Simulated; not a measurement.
# 96B₂O₃–4CaO (mol %) glass before and after relaxation

A 96B₂O₃–4CaO (mol %) glass at 1.96 g/cm³. The cell comes from a melt at 3000 K, run with Guillot and Sator's pair potential (2007) with the boron terms of Wang and co-workers (2018) and cooled to 300 K at 300 K/ps. After that the atoms were relaxed with LDA in the fixed cell. At this density LDA finds a pressure of −4.8 GPa: the cell would rather shrink. The plots compare the cell that the potential left with the relaxed one, as smoothed shares.

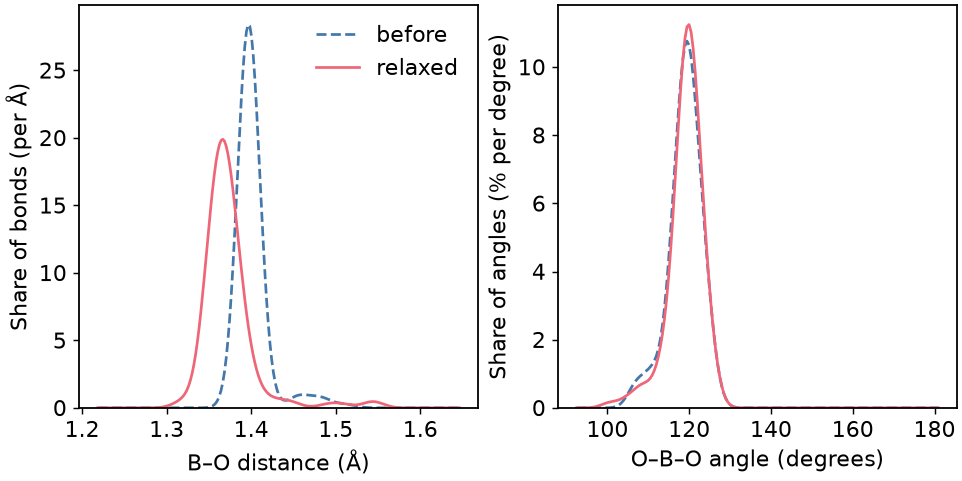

The mean B–O bond goes from 1.401 to 1.374 Å, and its spread from 0.019 to 0.032 Å. The O–B–O angles average 118.9° before and 119.1° after, with standard deviations of 3.9° and 4.1°. The relaxation frees 93 meV per atom. No B atom changes its number of O neighbours.

Unless a measurement is named, the values are calculated.

Run times and hardware (LDA, CaB46O70, 117 atoms, k-mesh 1×1×1, cutoff 420 eV), all on 4 threads of Intel Xeon 6975P-C (Granite Rapids), shared host:

| run | wall time |
| --- | --- |
| SCF | 8.6 s |
| relaxation of atoms | 1.8 min |
